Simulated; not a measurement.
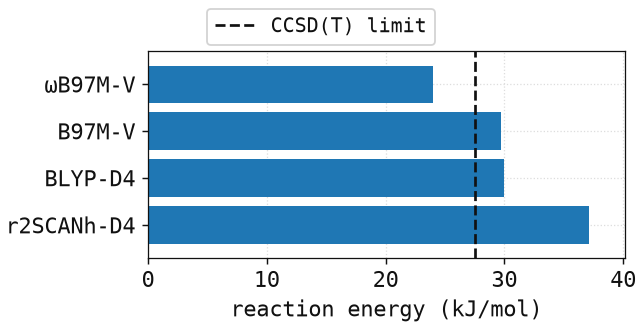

Electronic reaction energy of CH₇AlOSSi (C[Si](O)([AlH2])S) + CH₃F (CF) → CH₄AlF (F[CH2][AlH2]) + CH₆OSSi (C[SiH](O)S) (SMILES in brackets) at several levels (functionals in def2-TZVPP unless a basis is named), isolated molecules at PBE0-D4 triple-zeta geometries, minima by their frequencies, no zero-point or thermal terms. The line is frozen-core CCSD(T) at the basis limit (MP2 extrapolated from triple and quadruple zeta, plus CCSD(T) less MP2 in a smaller set).

What do zero-point energy and temperature add?

Answer. Zero-point change −9.8 kJ/mol; at 298.15 K and 1 bar the CCSD(T) limit plus thermal terms gives an enthalpy of reaction of 16.9 and a free energy of 10.8 kJ/mol (harmonic PBE0-D4 modes, ideal gas).

Which level comes closest to the line (CCSD(T) limit), and which misses most?

Answer. Closest B97M-V (29.7 kJ/mol), against 27.5 kJ/mol; farthest r2SCANh-D4 (37.1 kJ/mol).
